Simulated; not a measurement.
**Cu$_{3}$O$_{2}$: geometry relaxation (part 1 of 2)**

The run: geometry relaxation of Cu$_{3}$O$_{2}$ (P6/mmm, 5 atoms in the cell). Method and program: DFT PBE, scalar-relativistic, plane waves, PAW, no spin polarisation.

The structure was made by a generator, so it may or may not be a known phase.

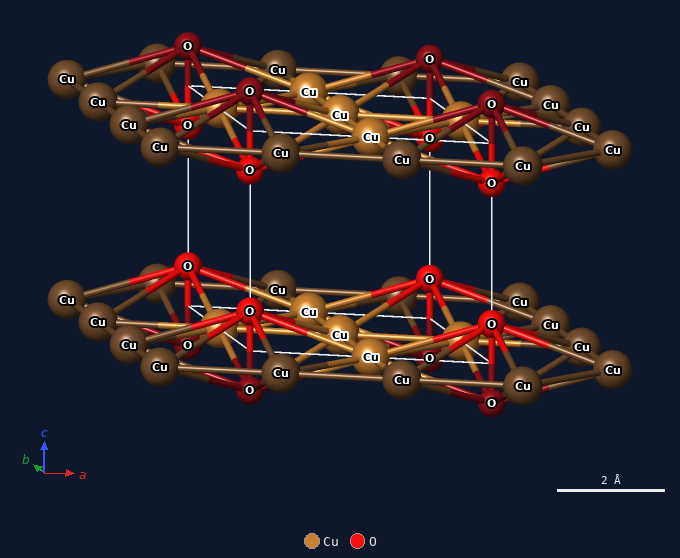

**Figure 1.** The starting structure (ball-and-stick view of the cell of the calculation, seen slightly off an axis; neighbours outside the cell are drawn fainter).

Results in brief

```json
{"quantity": "outcome", "value": "converged"}
{"quantity": "space group (tolerance 0.01 Å)", "value": "P6/mmm (191)"}
{"quantity": "electrons treated", "value": "69"}
{"quantity": "free energy", "value": "−21001.0777 eV"}
{"quantity": "Fermi energy", "value": "6.164 eV"}
{"quantity": "gap on the k-point mesh", "value": "none (metallic)"}
{"quantity": "pressure", "value": "0.00 GPa"}
{"quantity": "final volume", "value": "82.35 Å³"}
{"quantity": "largest force (length of the vector) at the end", "value": "0.004 eV/Å"}
{"quantity": "final cell", "value": "a = 4.737 Å, b = 4.737 Å, c = 4.238 Å, α = 90.00°, β = 90.00°, γ = 120.00°"}
{"quantity": "hardware", "value": "1 thread of Intel Xeon @ 2.70GHz, 189 GiB of memory available, shared host"}
{"quantity": "wall time", "value": "2 min"}
{"quantity": "peak memory", "value": "0.58 GiB"}
```

Notes

The run has no spin polarisation, so a magnetic state may lie lower.

The input
```yaml
crystal:
  lattice:
    - [4.7349503514, 0.0, 0.0]
    - [-2.3674751757, 4.1005872899, 0.0]
    - [0.0, 0.0, 4.2225263168]
  atoms:
    - { symbol: Cu, position: [0.5, 0.0, 0.0] }
    - { symbol: Cu, position: [0.0, 0.5, 0.0] }
    - { symbol: Cu, position: [0.5, 0.5, 0.0] }
    - { symbol: O, position: [0.0, 0.0, 0.1798592695] }
    - { symbol: O, position: [0.0, 0.0, 0.8201407305] }
basis:
  ecutwfc: 420
kpoints:
  mp_grid: { grid: [12, 12, 10] }
hamiltonian:
  xc: pbe
scf:
  occupations: { method: gaussian, width: 0.1 }
output:
  forces: true
  stress: true
  eigenvalues: true
  write_density: true
  write_potential: true
  elf: true
  volumetric_format: npy
relax:
  adjacent_minimum: "off"
  f_tol: 0.01
  max_steps: 80
  cell: { stress_tol: 0.05 }
```

Launch command:
```bash
dft run input.yaml --threads 1 --pin off --max-ram 2560MiB --backend cpu --events-out ev --progress --plain --runs-dir out
```

The program's output
```
Engine: dft, x86_64-unknown-linux-gnu
Pseudopotentials: kind: paw
Pseudopotential: Cu, paw, valence charge 19, recommended cutoff 420 eV (normal), Cu.paw
Pseudopotential: O, paw, valence charge 6, recommended cutoff 420 eV (normal), O.paw
Functional definition: PBE
  parameter kappa = 0.804
  parameter beta = 0.06672455060314922
  exchange = pbe_x(kappa = kappa, mu = beta*pi^2/3)
  correlation = pbe_c(beta = beta)
Crystal: 5 atoms, lattice volume = 81.985 Å³
Basis set: ecut = 420 eV, 1617 PW (Γ), exchange–correlation on 64×64×60 points (8 copies of the dense FFT grid, shifted against one another)
Bands: 42, of which v1, the nominal top of the filled ones, is band 35 counted from 1 (34 counted from 0)
Symmetry: 24 space group operations
Space group: P6/mmm (ITA 191), of the structure as read, at distance tolerance 4.3e-5 Å
k-points: 114 of 1440
Non-local potential: Cu, projectors of the file, l = 0: 3, l = 1: 2, l = 2: 3, l = 3: 1
Non-local potential: O, projectors of the file, l = 0: 2, l = 1: 2, l = 2: 1
PAW form: soft (Blöchl's): semilocal exchange-correlation on the pseudo side does not see the compensation charge
PAW one-centre angular grid: Cu, 590 points (default); XC on 64 Gauss nodes
PAW one-centre angular grid: O, 110 points (default); XC on 64 Gauss nodes
Initial density: superposition of atomic densities (neutral atoms: chi_scale 0, normalization atom), corrected by the library's trained network
Initial wavefunctions: pseudopotential atomic-orbital guess
Functional: x = pbe(κ = 0.804, μ = 0.2195149727645171), c = pbe(β = 0.06672455060314922)
SCF iter   1: F=—  HF=-21001.138714 eV  |F-HF|=—  |Δ(HF+E_count)|=         —  Δρ=2.32e-2  dr2=4.52e-1  ethr=1.77e-3  ⟨swp⟩=5.4  Hψ=17473  notcnv=0  defer=9
preconditioner: auto → LDOS  [metal: Δε(μ)=0.009 eV  Ē_g=8.688 eV  σ=0.100 eV  W_gap=0.05  n_scr=20 (ndim 8)  ℏωp=27.5 eV  f_vac=0.275  D(μ)=6.83/eV (n_scr^D=70)  β→1.0]
SCF iter   2: F=—  HF=-21001.100862 eV  |F-HF|=—  |Δ(HF+E_count)|=   3.79e-2  Δρ=1.40e-2  dr2=2.07e-1  ethr=6.55e-4  ⟨swp⟩=2.0  Hψ=6300  notcnv=0  defer=216
SCF iter   3: F=—  HF=-21001.102083 eV  |F-HF|=—  |Δ(HF+E_count)|=   1.22e-3  Δρ=1.65e-2  dr2=1.64e-1  ethr=3.00e-4  ⟨swp⟩=2.2  Hψ=5560  notcnv=0  defer=216
SCF iter   4: F=—  HF=-21001.078254 eV  |F-HF|=—  |Δ(HF+E_count)|=   2.38e-2  Δρ=4.68e-3  dr2=2.41e-2  ethr=2.37e-4  ⟨swp⟩=2.0  Hψ=7094  notcnv=0  defer=216
SCF iter   5: F=—  HF=-21001.077384 eV  |F-HF|=—  |Δ(HF+E_count)|=   8.70e-4  Δρ=1.96e-3  dr2=1.89e-3  ethr=3.49e-5  ⟨swp⟩=1.0  Hψ=5702  notcnv=0  defer=215
SCF iter   6: F=—  HF=-21001.077845 eV  |F-HF|=—  |Δ(HF+E_count)|=   4.61e-4  Δρ=1.85e-4  dr2=1.65e-5  ethr=2.74e-6  ⟨swp⟩=2.0  Hψ=6319  notcnv=0  defer=215
SCF iter   7: F=—  HF=-21001.077680 eV  |F-HF|=—  |Δ(HF+E_count)|=   1.65e-4  Δρ=4.79e-5  dr2=1.00e-6  ethr=2.40e-8  ⟨swp⟩=2.0  Hψ=7091  notcnv=0  defer=215
SCF iter   8: F=-21001.077681 eV  HF=-21001.077681 eV  |F-HF|=8.07e-9  |Δ(HF+E_count)|=   1.37e-6  Δρ=8.06e-6  dr2=4.12e-8  ethr=1.45e-10  ⟨swp⟩=10.7  Hψ=35359  notcnv=0
SCF 1 converged in 8 iterations: F = -21001.077681 eV  dr2 = 4.12e-8
  greatest PAW one-centre occupation: 1.000 electrons in one spin orbital (limit 2), on the Cu atom at site 2 (counted from 0), in its partial waves of l = 0
relax step   1: F+E_penalty+E_count = -21001.07768128 eV  Δ(F+E_penalty+E_count) = +0.000e0 eV  max|allowed force component| = 8.627e-4 eV/Å  Δτ_max = 0.0000 Å  P = +0.075 GPa  Ω = 81.985 Å³  (8 SCF iters, dr2 threshold 1.00e-7 eV, accepted)
Crystal: 5 atoms, lattice volume = 82.098 Å³
Initial density: handed on by an earlier stage of this run
Initial wavefunctions: those handed on with the density
iter 1 solved again at ethr=8.48e-8 eV; its pass at ethr=3.10e-3 eV (dr2=5.85e-5 eV) is discarded
SCF iter   1: F=—  HF=-21001.077674 eV  |F-HF|=—  |Δ(HF+E_count)|=         —  Δρ=3.20e-4  dr2=6.03e-5  ethr=8.48e-8  ⟨swp⟩=2.0  Hψ=18969  notcnv=0
preconditioner: auto → LDOS  [metal: Δε(μ)=0.001 eV  Ē_g=8.722 eV  σ=0.100 eV  W_gap=0.00  n_scr=20 (ndim 8)  ℏωp=27.5 eV  f_vac=0.276  D(μ)=6.07/eV (n_scr^D=70)  β→1.0]
SCF iter   2: F=—  HF=-21001.077518 eV  |F-HF|=—  |Δ(HF+E_count)|=   1.56e-4  Δρ=3.72e-4  dr2=6.17e-5  ethr=8.48e-8  ⟨swp⟩=2.0  Hψ=7344  notcnv=0
SCF iter   3: F=—  HF=-21001.077507 eV  |F-HF|=—  |Δ(HF+E_count)|=   1.07e-5  Δρ=1.10e-4  dr2=9.17e-6  ethr=8.48e-8  ⟨swp⟩=2.0  Hψ=6800  notcnv=0
SCF iter   4: F=—  HF=-21001.077494 eV  |F-HF|=—  |Δ(HF+E_count)|=   1.32e-5  Δρ=1.09e-4  dr2=8.53e-6  ethr=1.33e-8  ⟨swp⟩=2.1  Hψ=6990  notcnv=0
SCF iter   5: F=—  HF=-21001.077494 eV  |F-HF|=—  |Δ(HF+E_count)|=   4.62e-7  Δρ=8.53e-5  dr2=4.71e-6  ethr=1.24e-8  ⟨swp⟩=1.0  Hψ=4788  notcnv=0
SCF iter   6: F=—  HF=-21001.077493 eV  |F-HF|=—  |Δ(HF+E_count)|=   7.43e-7  Δρ=1.72e-5  dr2=2.18e-7  ethr=6.83e-9  ⟨swp⟩=2.5  Hψ=6644  notcnv=0
SCF iter   7: F=-21001.077493 eV  HF=-21001.077493 eV  |F-HF|=1.09e-10  |Δ(HF+E_count)|=   2.53e-8  Δρ=1.81e-6  dr2=2.11e-9  ethr=2.67e-11  ⟨swp⟩=6.1  Hψ=30724  notcnv=0
SCF 2 converged in 7 iterations: F = -21001.077493 eV  dr2 = 2.11e-9
relax step   2: F+E_penalty+E_count = -21001.07749287 eV  Δ(F+E_penalty+E_count) = +1.884e-4 eV  max|allowed force component| = 2.644e-4 eV/Å  Δτ_max = 0.0008 Å  P = +0.041 GPa  Ω = 82.098 Å³  energy of the carried Pulay correction = -2.225e-4 eV  (7 SCF iters, dr2 threshold 1.84e-8 eV, accepted)
Crystal: 5 atoms, lattice volume = 82.350 Å³
Basis set: ecut = 420 eV, 1629 PW (Γ), exchange–correlation on 64×64×60 points (8 copies of the dense FFT grid, shifted against one another)
iter 1 solved again at ethr=4.57e-7 eV; its pass at ethr=3.10e-3 eV (dr2=3.16e-4 eV) is discarded
SCF iter   1: F=—  HF=-21001.077261 eV  |F-HF|=—  |Δ(HF+E_count)|=         —  Δρ=7.98e-4  dr2=3.24e-4  ethr=4.57e-7  ⟨swp⟩=2.1  Hψ=19408  notcnv=0
preconditioner: auto → LDOS  [metal: Δε(μ)=0.006 eV  Ē_g=8.718 eV  σ=0.100 eV  W_gap=0.03  n_scr=20 (ndim 8)  ℏωp=27.4 eV  f_vac=0.277  D(μ)=6.10/eV (n_scr^D=70)  β→1.0]
SCF iter   2: F=—  HF=-21001.077293 eV  |F-HF|=—  |Δ(HF+E_count)|=   3.16e-5  Δρ=8.48e-4  dr2=3.22e-4  ethr=4.57e-7  ⟨swp⟩=2.0  Hψ=7176  notcnv=0
SCF iter   3: F=—  HF=-21001.077236 eV  |F-HF|=—  |Δ(HF+E_count)|=   5.71e-5  Δρ=2.19e-4  dr2=4.73e-5  ethr=4.57e-7  ⟨swp⟩=2.0  Hψ=6477  notcnv=0
SCF iter   4: F=—  HF=-21001.077054 eV  |F-HF|=—  |Δ(HF+E_count)|=   1.82e-4  Δρ=2.65e-4  dr2=4.74e-5  ethr=6.86e-8  ⟨swp⟩=2.7  Hψ=6962  notcnv=0
SCF iter   5: F=—  HF=-21001.077052 eV  |F-HF|=—  |Δ(HF+E_count)|=   1.94e-6  Δρ=1.41e-4  dr2=1.36e-5  ethr=6.86e-8  ⟨swp⟩=1.0  Hψ=4788  notcnv=0
SCF iter   6: F=—  HF=-21001.077053 eV  |F-HF|=—  |Δ(HF+E_count)|=   8.87e-7  Δρ=1.47e-5  dr2=8.85e-8  ethr=1.97e-8  ⟨swp⟩=2.1  Hψ=6073  notcnv=0
SCF iter   7: F=—  HF=-21001.077048 eV  |F-HF|=—  |Δ(HF+E_count)|=   4.40e-6  Δρ=4.74e-6  dr2=9.25e-9  ethr=1.28e-10  ⟨swp⟩=2.0  Hψ=7243  notcnv=0
SCF iter   8: F=—  HF=-21001.077048 eV  |F-HF|=—  |Δ(HF+E_count)|=   3.35e-9  Δρ=6.91e-7  dr2=2.03e-10  ethr=1.34e-11  ⟨swp⟩=2.0  Hψ=7115  notcnv=0
SCF iter   9: F=-21001.077048 eV  HF=-21001.077048 eV  |F-HF|=1.46e-11  |Δ(HF+E_count)|=  2.58e-10  Δρ=1.38e-7  dr2=8.96e-12  ethr=1.00e-12  ⟨swp⟩=5.5  Hψ=21257  notcnv=0
SCF 3 converged in 9 iterations: F = -21001.077048 eV  dr2 = 8.96e-12
relax step   3: F+E_penalty+E_count = -21001.07704811 eV  Δ(F+E_penalty+E_count) = +4.448e-4 eV  max|allowed force component| = 3.856e-3 eV/Å  Δτ_max = 0.0021 Å  P = -0.006 GPa  Ω = 82.350 Å³  energy of the carried Pulay correction = -6.981e-4 eV  (9 SCF iters, accepted)
Initial wavefunctions: pseudopotential atomic-orbital guess (no wavefunctions were taken with the density)
iter 1 solved again at ethr=9.83e-8 eV; its pass at ethr=3.10e-3 eV (dr2=6.79e-5 eV) is discarded
SCF iter   1: F=—  HF=-21001.075942 eV  |F-HF|=—  |Δ(HF+E_count)|=         —  Δρ=2.70e-4  dr2=1.77e-6  ethr=9.83e-8  ⟨swp⟩=3.3  Hψ=28721  notcnv=0
preconditioner: auto → LDOS  [metal: Δε(μ)=0.009 eV  Ē_g=8.722 eV  σ=0.100 eV  W_gap=0.05  n_scr=20 (ndim 8)  ℏωp=27.4 eV  f_vac=0.278  D(μ)=6.09/eV (n_scr^D=70)  β→1.0]
SCF iter   2: F=—  HF=-21001.077734 eV  |F-HF|=—  |Δ(HF+E_count)|=   1.79e-3  Δρ=3.87e-5  dr2=1.14e-6  ethr=2.57e-9  ⟨swp⟩=2.2  Hψ=7683  notcnv=0
SCF iter   3: F=—  HF=-21001.077732 eV  |F-HF|=—  |Δ(HF+E_count)|=   2.12e-6  Δρ=3.43e-5  dr2=4.72e-7  ethr=1.66e-9  ⟨swp⟩=2.0  Hψ=7113  notcnv=0
SCF iter   4: F=—  HF=-21001.077733 eV  |F-HF|=—  |Δ(HF+E_count)|=   1.27e-6  Δρ=8.32e-6  dr2=4.76e-8  ethr=6.85e-10  ⟨swp⟩=2.0  Hψ=6660  notcnv=0
SCF iter   5: F=—  HF=-21001.077734 eV  |F-HF|=—  |Δ(HF+E_count)|=   7.53e-7  Δρ=7.48e-6  dr2=3.81e-8  ethr=6.89e-11  ⟨swp⟩=2.0  Hψ=6628  notcnv=0
SCF iter   6: F=—  HF=-21001.077734 eV  |F-HF|=—  |Δ(HF+E_count)|=   3.45e-8  Δρ=5.46e-6  dr2=1.92e-8  ethr=5.53e-11  ⟨swp⟩=1.0  Hψ=4790  notcnv=0
SCF iter   7: F=—  HF=-21001.077734 eV  |F-HF|=—  |Δ(HF+E_count)|=   4.14e-9  Δρ=1.31e-6  dr2=1.51e-9  ethr=2.78e-11  ⟨swp⟩=2.2  Hψ=6544  notcnv=0
SCF iter   8: F=-21001.077734 eV  HF=-21001.077734 eV  |F-HF|=2.91e-11  |Δ(HF+E_count)|=   1.73e-9  Δρ=1.86e-7  dr2=2.92e-11  ethr=1.00e-12  ⟨swp⟩=5.0  Hψ=24903  notcnv=0
SCF 4 converged in 8 iterations: F = -21001.077734 eV  dr2 = 2.92e-11
relax step   4: F+E_penalty+E_count = -21001.07773425 eV  Δ(F+E_penalty+E_count) = -6.861e-4 eV  max|allowed force component| = 4.475e-3 eV/Å  Δτ_max = 0.0000 Å  P = +0.005 GPa  Ω = 82.350 Å³  stress off target by 3.35e-2 GPa  SCF on the basis re-selected at this cell (its energy is not comparable with the rows above)  (8 SCF iters)
```

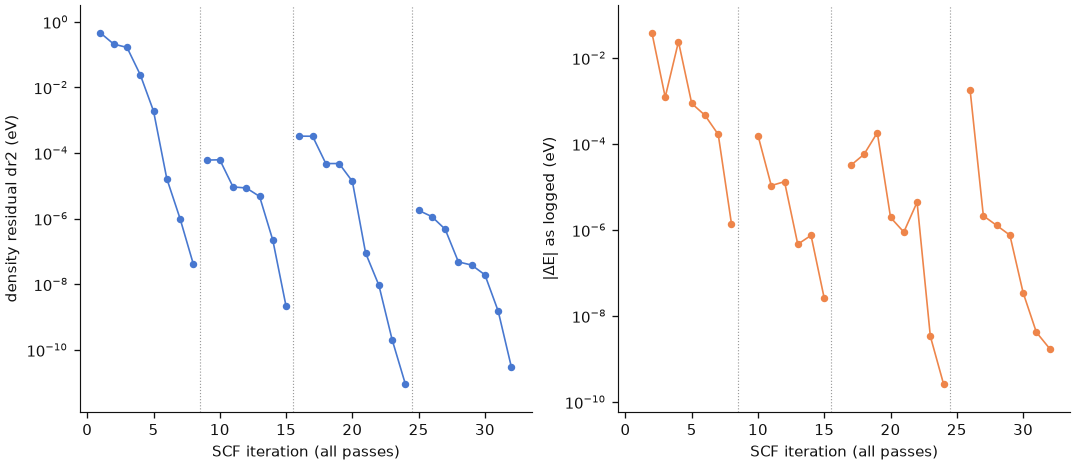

**Figure 2.** Convergence of the self-consistent field: density residual dr2 and size of the energy change against the SCF iteration. The dotted lines part the SCF passes of the relaxation: geometry steps, rejected trials and re-solves on a re-selected basis. The passes take 8, 7, 9 and 8 iterations.
